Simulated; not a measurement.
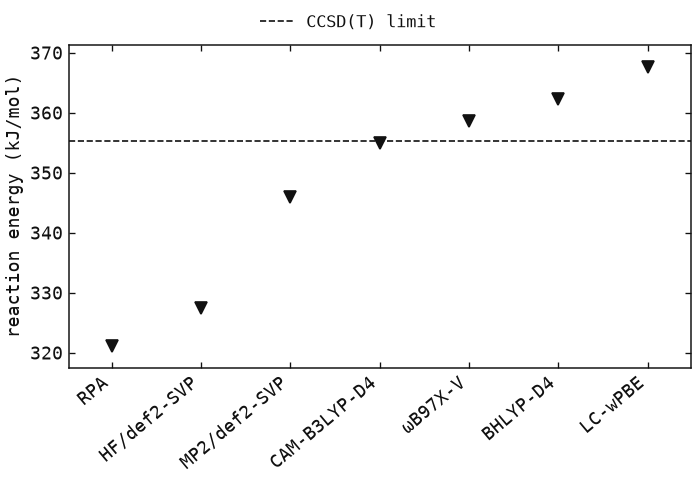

Electronic reaction energy of C₂H₈FNSi (CN[SiH](C)F) → C₂H₇N (CNC) + SiHF (F[SiH]) [singlet] (SMILES in brackets) at several levels (functionals in def2-TZVPP unless a basis is named), isolated molecules at PBE0-D4 triple-zeta geometries, minima by their frequencies, no zero-point or thermal terms. The line is frozen-core CCSD(T) at the basis limit (MP2 extrapolated from triple and quadruple zeta, plus CCSD(T) less MP2 in a smaller set). RPA holds a correlation term that converges slowly with the basis, so part of the distance to the limit is basis error. No dispersion term is added to LC-wPBE. The distance of HF/def2-SVP and MP2/def2-SVP to the limit includes basis error. The limit lies 8.3 kJ/mol from CCSD(T)/def2-TZVPP, so the line itself is uncertain by a part of that.

### Which level comes closest to the line (CCSD(T) limit), and which misses most?

Closest CAM-B3LYP-D4 (354.9 kJ/mol), against 355.3 kJ/mol; farthest RPA (321.1 kJ/mol).

### What range do the values span, the line included?

From 321.1 kJ/mol (RPA) to 367.6 kJ/mol (LC-wPBE).

Note: one conformer of each flexible molecule.
